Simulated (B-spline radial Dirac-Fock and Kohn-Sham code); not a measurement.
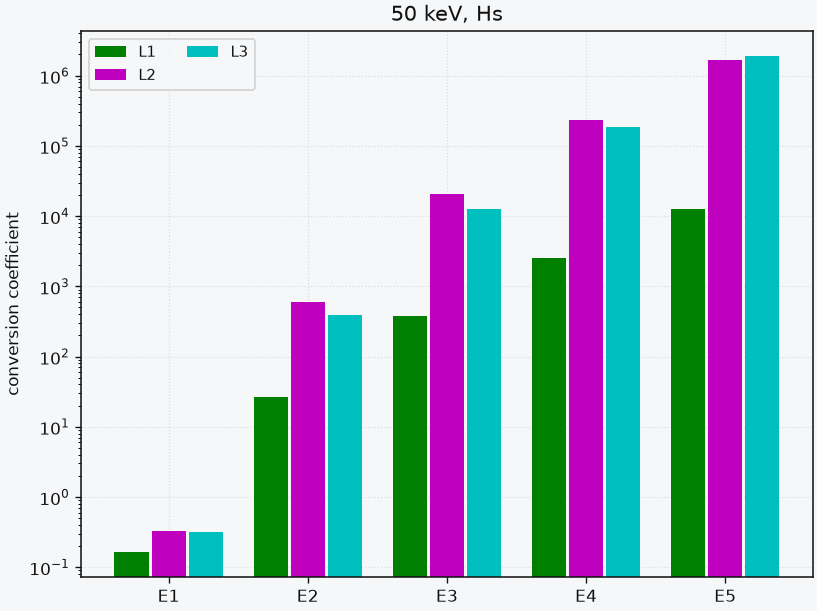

Internal conversion coefficients by shell for electric multipoles at a transition energy of 50 keV (K and L shells). System: hassium (Z = 108). Method: a Dirac–Hartree–Slater potential of the neutral atom, no hole, surface-current nucleus (computed with a radial B-spline solver).

**Which of the shells shown converts most for E4?**

L2, with α = 235000 out of 423000 for those shown.

**How does the sum of the shells shown change with multipole order?**

From 0.801 for E1 to 3.61 × 10⁶ for E5.

**What are the L1 : L2 : L3 ratios for E4?**

0.0134 : 1.26 : 1.
